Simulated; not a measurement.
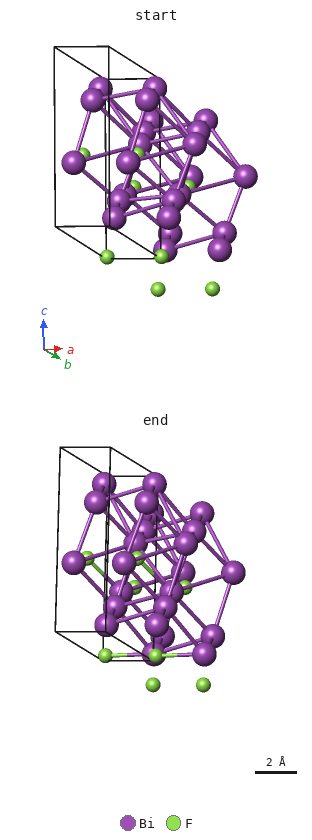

The structure of solid Bi3F (built on the BiF3 (D0_3)_225 type) (coarse preliminary run) before (top) and after (bottom) a relaxation, at one scale.

The picture is a ball-and-stick view of the cell of the calculation, reduced to other axes, repeated 2 × 2 × 1 with one cell outlined, seen from a free direction. Lengths and directions refer to the drawn axes.

Theory: DFT PBE, scalar-relativistic, plane waves, PAW.

The input:
```yaml
crystal:
  lattice:
    - [0.0641762208, -3.8490938904, -3.8015312115]
    - [-3.7344582981, 0.0165966518, -3.7539516425]
    - [3.8567604239, 3.8286573092, -7.6468020626]
  atoms:
    - { symbol: Bi, position: [0.2770007516, 0.2324734386, 0.2704417094] }
    - { symbol: Bi, position: [0.7554586517, 0.7301851001, 0.7451353512] }
    - { symbol: Bi, position: [0.6070517749, 0.6048018577, 0.1168004895] }
    - { symbol: Bi, position: [0.119971301, 0.1350588425, 0.6124234706] }
    - { symbol: Bi, position: [0.8845291057, 0.863569549, 0.3753593862] }
    - { symbol: Bi, position: [0.376671708, 0.387007742, 0.877724513] }
    - { symbol: F, position: [0.0096531754, 0.0178862077, 0.0086604496] }
    - { symbol: F, position: [0.4696635316, 0.5290172624, 0.4934546305] }
basis:
  ecutwfc: 420
kpoints:
  mp_grid: { grid: [6, 6, 6] }
hamiltonian:
  xc: pbe
scf:
  occupations: { method: gaussian, width: 0.1 }
output:
  forces: true
  stress: true
  eigenvalues: true
relax:
  adjacent_minimum: "off"
  f_tol: 0.015
  max_steps: 120
  cell: { stress_tol: 0.15 }
```

Command:
```bash
dft run input.yaml --threads 1 --pin off --max-ram 2560MiB --backend cpu --events-out ev --progress --plain --runs-dir out
```

> Summarise the run.

The run was cut off at its time limit before the relaxation converged, so the last structure is only a point on the way. The largest moves relative to the cell, 0.27 Å, are those of Bi1 and Bi3. Bi1 goes along [−2 1 −1]. By element the largest moves are Bi 0.27 Å, F 0.25 Å. The volume changes by −4.6 %, with a 5.295 → 5.179 Å (−2.2 %), b 5.410 → 5.277 Å (−2.5 %), c 9.344 → 9.637 Å (+3.1 %), α 90.7° → 87.6°, β 106.0° → 106.4°, γ 119.2° → 122.5°. Among the contacts that change: Bi3–F7 3.064 → 2.544 Å, Bi5–F8 3.130 → 2.622 Å, Bi3–Bi6 3.892 → 3.465 Å, Bi1–Bi3 3.673 → 3.278 Å. Bond angles that change, for instance: Bi1–Bi5–Bi1 115.7° → 100.9°, Bi1–Bi6–Bi2 110.8° → 119.8°, Bi1–Bi5–Bi2 107.1° → 115.8°. The space group stays P1 (No. 1). Over 2 geometry steps the energy falls by 92.2 meV per atom. Largest force component: 0.83 eV/Å at the start, 0.42 eV/Å at the end. Pressure: −1.00 GPa at the start and 1.59 GPa at the end.

Run time: the PBE cell relaxation behind this (8 atoms in its input) was stopped at its time limit after 4.5 min of wall time on one thread of Intel Xeon 6975P-C (Granite Rapids), with a peak memory of 1.2 GiB. The host was shared, so the time is rough. The program was a development build.
